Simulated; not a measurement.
**Polarity and tunnelling in TaN/SiC/NbB2**

Wanted: the change of resistance of TaN/SiC/NbB2 with the barrier's polarity. The lower electrode is TaN rock salt(111), the upper one NbB2 AlB2(0001); the barrier is SiC wurtzite(0001) (whole bilayers). In the first transport cell, after relaxation, the nearest pair of electrode and barrier is Ta–C at 2.15 Å, along the normal, at the lower face and Nb–C at 2.67 Å, along the normal, at the upper one. All share a net of side 3.125 Å, which strains the lower electrode by +0.0 %, the upper one by +0.5 % and the barrier by +1.1 %, against typed lattice constants near PBE's. The first steps treat the bulk electrodes alone.

Method: PBE DFT, plane waves, PAW files, in the first sound run; inputs show where later runs differ.

## 1. The starting structure

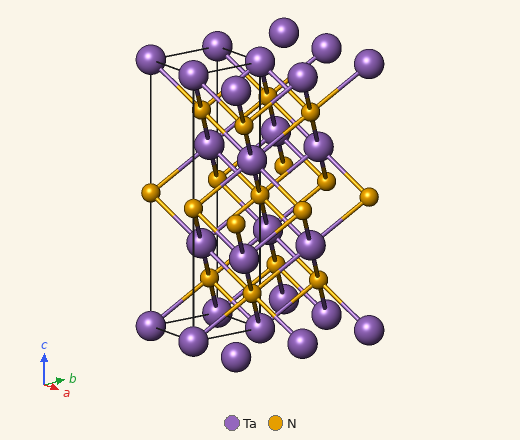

The cell as given, slightly off an axis (tantalum purple, nitrogen orange). 2×2×1 cells are drawn. Bonds to atoms that aren't drawn are left out. Some periodic images of atoms are drawn too.

## 2. Layer spacing of the electrode, 6 atoms, electrode TaN rock salt(111)

The electrode is held to the junction's net and relaxed along the normal; its spacing is used for the ideal lead layers.

Contents of input.yaml:

```yaml
crystal:
  lattice:
    - [3.125, 0.0, 0.0]
    - [-1.5625, 2.7063293868, 0.0]
    - [0.0, 0.0, 7.6563709557]
  atoms:
    - { symbol: Ta, position: [0.0, 0.0, 0.0] }
    - { symbol: "N", position: [0.3333333333, 0.6666666667, 0.1666666667] }
    - { symbol: Ta, position: [0.6666666667, 0.3333333333, 0.3333333333] }
    - { symbol: "N", position: [0.0, 0.0, 0.5] }
    - { symbol: Ta, position: [0.3333333333, 0.6666666667, 0.6666666667] }
    - { symbol: "N", position: [0.6666666667, 0.3333333333, 0.8333333333] }
kpoints:
  mp_grid: { grid: [12, 12, 4] }
scf:
  occupations: { method: fermi_dirac, width: 0.1 }
  max_iter: 150
hamiltonian:
  xc: pbe
relax:
  f_tol: 0.01
  max_steps: 40
  cell: { fix: [a, b, angles] }
```

On the command line:

```sh
$ dft run input.yaml --threads 4 --pin off --max-ram 10240MiB --backend cpu --events-out ev --progress --plain --runs-dir out
```

Numbers of over 12 decimals in the logs are rounded to 6 here.

The program printed:

```text
Engine: dft, aarch64-unknown-linux-gnu
Pseudopotentials: kind: paw
Pseudopotential: Ta, paw, valence charge 13, recommended cutoff 420 eV (normal), Ta.paw
Pseudopotential: N, paw, valence charge 5, recommended cutoff 420 eV (normal), N.paw
Functional definition: PBE
  parameter kappa = 0.804
  parameter beta = 0.066725
  exchange = pbe_x(kappa = kappa, mu = beta*pi^2/3)
  correlation = pbe_c(beta = beta)
Crystal: 6 atoms, lattice volume = 64.752 Å³
Basis set: ecut = 420 eV, 1249 PW (Γ), exchange–correlation on 48×48×108 points (8 copies of the dense FFT grid, shifted against one another)
Bands: 33, of which v1, the nominal top of the filled ones, is band 27 counted from 1 (26 counted from 0)
Symmetry: 36 space group operations
Space group: R-3m (ITA 166), of the structure as read, at distance tolerance 4.0e-5 Å
k-points: 69 of 576
Non-local potential: Ta, projectors of the file, l = 0: 3, l = 1: 2, l = 2: 2, l = 3: 1
Non-local potential: N, projectors of the file, l = 0: 2, l = 1: 2, l = 2: 1
PAW form: soft (Blöchl's): semilocal exchange-correlation on the pseudo side does not see the compensation charge
PAW one-centre angular grid: Ta, 590 points (default); XC on 64 Gauss nodes
PAW one-centre angular grid: N, 110 points (default); XC on 64 Gauss nodes
Initial density: superposition of atomic densities (neutral atoms: chi_scale 0, normalization atom), corrected by the library's trained network
Initial wavefunctions: pseudopotential atomic-orbital guess
Functional: x = pbe(κ = 0.804, μ = 0.219515), c = pbe(β = 0.066725)
SCF iter   1: F=—  HF=-30953.796627 eV  |F-HF|=—  |Δ(HF+E_count)|=         —  Δρ=1.76e-3  dr2=9.64e-4  ethr=1.77e-3  ⟨swp⟩=5.5  Hψ=20017  notcnv=0  defer=12
automatic band count: the SCF goes on with 39 bands, as 33 were too few: the levels above may hold too much charge
preconditioner: auto → Kerker (q_TF=auto, 2.647 Å⁻¹)  [metal: Δε(μ)=0.038 eV  Ē_g=10.864 eV  σ=0.100 eV  W_gap=0.09  n_scr=24 (ndim 8)  ℏωp=25.3 eV  f_vac=0.000  D(μ)=2.42/eV (n_scr^D=24)]
SCF iter   2: F=—  HF=-30953.796590 eV  |F-HF|=—  |Δ(HF+E_count)|=   3.73e-5  Δρ=9.58e-4  dr2=2.17e-4  ethr=1.79e-6  ⟨swp⟩=2.1  Hψ=5112  notcnv=0  defer=11
SCF iter   3: F=—  HF=-30953.796950 eV  |F-HF|=—  |Δ(HF+E_count)|=   3.60e-4  Δρ=1.79e-4  dr2=1.54e-5  ethr=4.01e-7  ⟨swp⟩=2.0  Hψ=3438  notcnv=0  defer=11
SCF iter   4: F=—  HF=-30953.796990 eV  |F-HF|=—  |Δ(HF+E_count)|=   4.01e-5  Δρ=5.21e-5  dr2=1.12e-6  ethr=2.85e-8  ⟨swp⟩=2.3  Hψ=3474  notcnv=0  defer=11
iter 5 did not close the SCF: its close was put off for the readings that it lacked (scf_convergence_deferred on its scf_iter line)
SCF iter   5: F=-30953.796990 eV  HF=-30953.796990 eV  |F-HF|=8.75e-9  |Δ(HF+E_count)|=   2.25e-7  Δρ=6.37e-6  dr2=1.29e-8  ethr=2.07e-9  ⟨swp⟩=3.0  Hψ=4741  notcnv=0  defer=11
SCF iter   6: F=-30953.796990 eV  HF=-30953.796990 eV  |F-HF|=1.75e-10  |Δ(HF+E_count)|=   1.07e-8  Δρ=1.04e-6  dr2=2.74e-10  ethr=2.39e-11  ⟨swp⟩=2.0  Hψ=7657  notcnv=0
SCF 1 converged in 6 iterations: F = -30953.796990 eV  dr2 = 2.74e-10
  greatest PAW one-centre occupation: 0.999 electrons in one spin orbital (limit 2), on the Ta atom at site 4 (counted from 0), in its partial waves of l = 0
relax step   1: F+E_penalty+E_count = -30953.79699038 eV  Δ(F+E_penalty+E_count) = +0.000e0 eV  max|allowed force component| = 9.225e-27 eV/Å  Δτ_max = 0.0000 Å  P = -0.510 GPa  Ω = 64.752 Å³  fix = [a, b, alpha, beta, gamma]  reactions: a -0.257, b -0.257 GPa  (6 SCF iters, dr2 threshold 1.00e-7 eV, accepted)
Crystal: 6 atoms, lattice volume = 64.537 Å³
Bands: 39, of which v1, the nominal top of the filled ones, is band 27 counted from 1 (26 counted from 0)
Initial density: handed on by an earlier stage of this run
Initial wavefunctions: those handed on with the density
iter 1 solved again at ethr=5.65e-7 eV; its pass at ethr=3.10e-3 eV (dr2=3.05e-4 eV) is discarded
SCF iter   1: F=—  HF=-30953.798107 eV  |F-HF|=—  |Δ(HF+E_count)|=         —  Δρ=7.00e-4  dr2=3.19e-4  ethr=5.65e-7  ⟨swp⟩=2.5  Hψ=11198  notcnv=0
preconditioner: auto → Kerker (q_TF=auto, 2.648 Å⁻¹)  [metal: Δε(μ)=0.031 eV  Ē_g=10.907 eV  σ=0.100 eV  W_gap=0.08  n_scr=24 (ndim 8)  ℏωp=25.3 eV  f_vac=0.000  D(μ)=2.40/eV (n_scr^D=24)]
SCF iter   2: F=—  HF=-30953.798096 eV  |F-HF|=—  |Δ(HF+E_count)|=   1.11e-5  Δρ=3.39e-4  dr2=8.31e-5  ethr=5.65e-7  ⟨swp⟩=1.6  Hψ=2750  notcnv=0
SCF iter   3: F=—  HF=-30953.798069 eV  |F-HF|=—  |Δ(HF+E_count)|=   2.66e-5  Δρ=6.69e-5  dr2=3.70e-6  ethr=1.54e-7  ⟨swp⟩=2.5  Hψ=3419  notcnv=0
iter 4 did not close the SCF: its close was put off for the readings that it lacked (scf_convergence_deferred on its scf_iter line)
SCF iter   4: F=-30953.798068 eV  HF=-30953.798068 eV  |F-HF|=3.60e-8  |Δ(HF+E_count)|=   1.06e-6  Δρ=1.60e-5  dr2=9.88e-8  ethr=6.84e-9  ⟨swp⟩=2.5  Hψ=3903  notcnv=0
iter 5 did not close the SCF: its close was put off for the readings that it lacked (scf_convergence_deferred on its scf_iter line)
SCF iter   5: F=-30953.798068 eV  HF=-30953.798068 eV  |F-HF|=1.09e-10  |Δ(HF+E_count)|=   4.37e-9  Δρ=1.94e-6  dr2=1.57e-9  ethr=1.83e-10  ⟨swp⟩=2.2  Hψ=3625  notcnv=0
SCF iter   6: F=-30953.798068 eV  HF=-30953.798068 eV  |F-HF|=1.09e-11  |Δ(HF+E_count)|=  2.87e-10  Δρ=2.02e-7  dr2=2.10e-11  ethr=2.91e-12  ⟨swp⟩=1.0  Hψ=6755  notcnv=0
SCF 2 converged in 6 iterations: F = -30953.798068 eV  dr2 = 2.10e-11
relax step   2: F+E_penalty+E_count = -30953.79806828 eV  Δ(F+E_penalty+E_count) = -1.078e-3 eV  max|allowed force component| = 5.693e-27 eV/Å  Δτ_max = 0.0000 Å  P = +0.596 GPa  Ω = 64.537 Å³  energy of the carried Pulay correction = +6.702e-4 eV  fix = [a, b, alpha, beta, gamma]  reactions: a +0.687, b +0.687 GPa  (6 SCF iters, dr2 threshold 6.00e-7 eV, accepted)
Crystal: 6 atoms, lattice volume = 64.600 Å³
iter 1 solved again at ethr=4.87e-8 eV; its pass at ethr=3.10e-3 eV (dr2=2.63e-5 eV) is discarded
SCF iter   1: F=—  HF=-30953.797909 eV  |F-HF|=—  |Δ(HF+E_count)|=         —  Δρ=2.04e-4  dr2=2.73e-5  ethr=4.87e-8  ⟨swp⟩=2.5  Hψ=10861  notcnv=0
preconditioner: auto → Kerker (q_TF=auto, 2.648 Å⁻¹)  [metal: Δε(μ)=0.028 eV  Ē_g=10.895 eV  σ=0.100 eV  W_gap=0.07  n_scr=24 (ndim 8)  ℏωp=25.3 eV  f_vac=0.000  D(μ)=2.40/eV (n_scr^D=24)]
SCF iter   2: F=—  HF=-30953.797956 eV  |F-HF|=—  |Δ(HF+E_count)|=   4.72e-5  Δρ=9.88e-5  dr2=7.07e-6  ethr=4.87e-8  ⟨swp⟩=1.6  Hψ=2765  notcnv=0
iter 3 did not close the SCF: its close was put off for the readings that it lacked (scf_convergence_deferred on its scf_iter line)
SCF iter   3: F=-30953.797954 eV  HF=-30953.797954 eV  |F-HF|=1.68e-7  |Δ(HF+E_count)|=   2.26e-6  Δρ=1.96e-5  dr2=3.18e-7  ethr=1.31e-8  ⟨swp⟩=2.4  Hψ=3395  notcnv=0
iter 4 did not close the SCF: its close was put off for the readings that it lacked (scf_convergence_deferred on its scf_iter line)
SCF iter   4: F=-30953.797954 eV  HF=-30953.797954 eV  |F-HF|=3.02e-9  |Δ(HF+E_count)|=   9.26e-8  Δρ=4.64e-6  dr2=8.37e-9  ethr=5.88e-10  ⟨swp⟩=2.4  Hψ=3870  notcnv=0
iter 5 did not close the SCF: its close was put off for the readings that it lacked (scf_convergence_deferred on its scf_iter line)
SCF iter   5: F=-30953.797954 eV  HF=-30953.797954 eV  |F-HF|=1.82e-11  |Δ(HF+E_count)|=  4.69e-10  Δρ=5.61e-7  dr2=1.32e-10  ethr=1.55e-11  ⟨swp⟩=2.2  Hψ=3649  notcnv=0
SCF iter   6: F=-30953.797954 eV  HF=-30953.797954 eV  |F-HF|=1.09e-11  |Δ(HF+E_count)|=  2.18e-11  Δρ=5.75e-8  dr2=1.53e-12  ethr=1.00e-12  ⟨swp⟩=1.0  Hψ=5662  notcnv=0
SCF 3 converged in 6 iterations: F = -30953.797954 eV  dr2 = 1.53e-12
relax step   3: F+E_penalty+E_count = -30953.79795373 eV  Δ(F+E_penalty+E_count) = +1.146e-4 eV  max|allowed force component| = 1.375e-26 eV/Å  Δτ_max = 0.0000 Å  P = +0.273 GPa  Ω = 64.600 Å³  energy of the carried Pulay correction = +4.756e-4 eV  fix = [a, b, alpha, beta, gamma]  reactions: a +0.412, b +0.412 GPa  (6 SCF iters, dr2 threshold 4.32e-7 eV, accepted)
Initial wavefunctions: pseudopotential atomic-orbital guess (no wavefunctions were taken with the density)
iter 1 solved again at ethr=4.61e-8 eV; its pass at ethr=3.10e-3 eV (dr2=2.49e-5 eV) is discarded
SCF iter   1: F=—  HF=-30953.797525 eV  |F-HF|=—  |Δ(HF+E_count)|=         —  Δρ=1.38e-5  dr2=1.59e-8  ethr=4.61e-8  ⟨swp⟩=3.2  Hψ=17507  notcnv=0
preconditioner: auto → Kerker (q_TF=auto, 2.648 Å⁻¹)  [metal: Δε(μ)=0.027 eV  Ē_g=10.896 eV  σ=0.100 eV  W_gap=0.07  n_scr=24 (ndim 8)  ℏωp=25.3 eV  f_vac=0.000  D(μ)=2.40/eV (n_scr^D=24)]
SCF iter   2: F=—  HF=-30953.797576 eV  |F-HF|=—  |Δ(HF+E_count)|=   5.12e-5  Δρ=7.55e-6  dr2=4.06e-9  ethr=2.94e-11  ⟨swp⟩=2.3  Hψ=4689  notcnv=0
SCF iter   3: F=—  HF=-30953.797576 eV  |F-HF|=—  |Δ(HF+E_count)|=   1.36e-8  Δρ=6.51e-7  dr2=1.05e-10  ethr=7.51e-12  ⟨swp⟩=2.0  Hψ=3730  notcnv=0
iter 4 did not close the SCF: its close was put off for the readings that it lacked (scf_convergence_deferred on its scf_iter line)
SCF iter   4: F=-30953.797576 eV  HF=-30953.797576 eV  |F-HF|=7.28e-12  |Δ(HF+E_count)|=  5.46e-11  Δρ=1.47e-7  dr2=2.88e-12  ethr=1.00e-12  ⟨swp⟩=1.0  Hψ=2691  notcnv=0
iter 5 did not close the SCF: its close was put off for the readings that it lacked (scf_convergence_deferred on its scf_iter line)
SCF iter   5: F=-30953.797576 eV  HF=-30953.797576 eV  |F-HF|=7.28e-12  |Δ(HF+E_count)|=  7.28e-12  Δρ=2.34e-8  dr2=2.27e-13  ethr=1.00e-12  ⟨swp⟩=1.0  Hψ=2691  notcnv=0
iter 6 did not close the SCF: its close was put off for the readings that it lacked (scf_convergence_deferred on its scf_iter line)
SCF iter   6: F=-30953.797576 eV  HF=-30953.797576 eV  |F-HF|=1.09e-11  |Δ(HF+E_count)|=    0.00e0  Δρ=5.90e-9  dr2=2.00e-14  ethr=1.00e-12  ⟨swp⟩=1.0  Hψ=2691  notcnv=0
iter 7 did not close the SCF: its close was put off for the readings that it lacked (scf_convergence_deferred on its scf_iter line)
SCF iter   7: F=-30953.797576 eV  HF=-30953.797576 eV  |F-HF|=3.64e-12  |Δ(HF+E_count)|=  3.64e-12  Δρ=2.52e-9  dr2=2.31e-15  ethr=1.00e-12  ⟨swp⟩=1.0  Hψ=2691  notcnv=0
SCF iter   8: F=-30953.797576 eV  HF=-30953.797576 eV  |F-HF|=2.18e-11  |Δ(HF+E_count)|=  7.28e-12  Δρ=3.58e-10  dr2=7.08e-17  ethr=1.00e-12  ⟨swp⟩=1.0  Hψ=5660  notcnv=0
SCF 4 converged in 8 iterations: F = -30953.797576 eV  dr2 = 7.08e-17
relax step   4: F+E_penalty+E_count = -30953.79757632 eV  Δ(F+E_penalty+E_count) = +3.774e-4 eV  max|allowed force component| = 5.363e-28 eV/Å  Δτ_max = 0.0000 Å  P = +0.262 GPa  Ω = 64.600 Å³  fix = [a, b, alpha, beta, gamma]  reactions: a +0.406, b +0.406 GPa  stress off target by 2.43e-2 GPa on what of the cell is left free  SCF on the basis re-selected at this cell (its energy is not comparable with the rows above)  (8 SCF iters)
basis re-selected at this cell: Δ(F+E_penalty+E_count) = +3.774e-4 eV, ΔP = -0.011 GPa vs the last step (what re-selecting the basis moved, of the pressure what is left beyond the Pulay correction that the steps carried, after the strain that the cell walked since its last selection, with what the two solves' SCF thresholds leave and, on support functions, any second-order correction that the steps lacked; it is no m [...]
SCF converged after 8 iterations
Free energy (F): -30953.797576 eV
Harris-Foulkes:  -30953.797576 eV  (|F-HF|=2.18e-11)
Internal energy: -30953.717320 eV  (E = F + TS)
E sigma→0 (E₀):  -30953.757448 eV
Entropy (-TS):   -0.080257 eV (-13.376 meV/atom)
Fermi energy:    21.404148 eV
--- Per-component energies (eV) ---
  E_band       = -146.753419
  E_kinetic    = 1501.407392
  E_local      = -1775.215389  (includes V_loc(G=0)·N_el)
  E_nonlocal   = 179.489284
  E_hartree    = 596.340433
  E_xc         = -839.914233
  E_vxc        = -847.326766  (∫ρ·V_xc dr)
  E_paw        = -25572.698512  (= ΣΔE_a)
  E_vpaw       = -397.789273  (= ΣTr[D̂ρ^β])
  E_aug_tail   = 0.000466  (compensation charges beyond the density's cutoff)
  E_ewald      = -5043.126762
  E_smearing   = -0.080257  (= −TS)
  E_closure    = -0.000000  (closes the sum)
  Σ components = -30953.797576   (vs F -30953.797576, Δ=0.00e0)
--- Forces (eV/Å), atoms counted from 1 ---
  atom   1  Ta     0.00000000    -0.00000000     0.00000000
  atom   2  N      0.00000000     0.00000000     0.00000000
  atom   3  Ta     0.00000000     0.00000000     0.00000000
  atom   4  N      0.00000000     0.00000000     0.00000000
  atom   5  Ta     0.00000000    -0.00000000     0.00000000
  atom   6  N      0.00000000    -0.00000000     0.00000000
  max |Σ_I F_I| component: 6.23e-28 eV/Å
--- Stress (GPa, compression-positive) ---
        0.405565      -0.000000       0.000000
        0.000000       0.405565      -0.000000
        0.000000      -0.000000      -0.024333
  P = ⅓ Tr σ = 0.2623 GPa (2.623 kbar)
--- Relaxed structure (3 steps of the walk, 3 accepted, 1 SCFs on fresh bases) ---
  F+E_penalty+E_count = -30953.79757632 eV   max|allowed force component| = 5.363e-28 eV/Å   (the final SCF, on the basis selected at the relaxed cell)
  cell:  # Å, volume = 64.5995 Å³
    - [3.125000, 0, 0]
    - [-1.562500, 2.706329, 0]
    - [0, 0, 7.638333]
  atoms:
    - { symbol: Ta, position: [0, 0, 0] }
    - { symbol: N, position: [0.333333, 0.666667, 0.166667] }
    - { symbol: Ta, position: [0.666667, 0.333333, 0.333333] }
    - { symbol: N, position: [0, 0, 0.500000] }
    - { symbol: Ta, position: [0.333333, 0.666667, 0.666667] }
    - { symbol: N, position: [0.666667, 0.333333, 0.833333] }
```

The job ended after 7.6 s (4 threads of Arm Neoverse V2, shared host; peak memory 0.48 GiB).

The steps of the relaxation:

```
step  energy less that of the first step (eV)  largest force component (eV/Å)  pressure (GPa)  volume (Å³)
   1                                   0.0000                          0.0000           -0.51        64.75
   2                                  -0.0011                          0.0000            0.60        64.54
   3                                  -0.0010                          0.0000            0.27        64.60
  4*                                  -0.0006                          0.0000            0.26        64.60
```

Relaxation steps marked * repeat the geometry before them on a plane-wave basis chosen anew for their cell, so energy and pressure can jump there.

The run keeps the 36 symmetry operations that it works with, so distortions that break them were not tested.

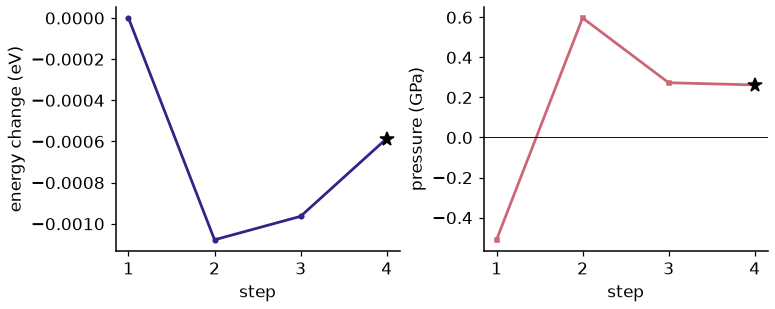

Energy and pressure along the relaxation. Stars mark steps on a basis chosen anew.

```
     cell as run  before  after  change
           a (Å)   3.125  3.125  -0.0 %
           b (Å)   3.125  3.125  -0.0 %
           c (Å)   7.656  7.638  -0.2 %
volume (Å³/atom)   10.79  10.77  -0.2 %
```

The relaxed structure:

```xyz
6
Lattice="3.1250 0.0000 0.0000 -1.5625 2.7063 0.0000 0.0000 0.0000 7.6383" Properties=species:S:1:pos:R:3 pbc="T T T"
Ta    0.0000    0.0000    0.0000
N     0.0000    1.8042    1.2731
Ta    1.5625    0.9021    2.5461
N     0.0000    0.0000    3.8192
Ta    0.0000    1.8042    5.0922
N     1.5625    0.9021    6.3653
```

This step gave:

* free energy: -30953.7976 eV
* Fermi energy: 21.40 eV
* pressure: 0.2623 GPa

The cell shrank by 0.2 % in volume.

(Continued in part 2 of 7.)

[Logs are printed without paths, hosts, clocks, repeated set-up lines and the standing remarks that a program may print on its own settings, such as how far it seeks lower states.]

[Hosts, paths, dates, database ids (printed as entryN), source tags and the programs' standing remarks are cut or masked in the printed files.]
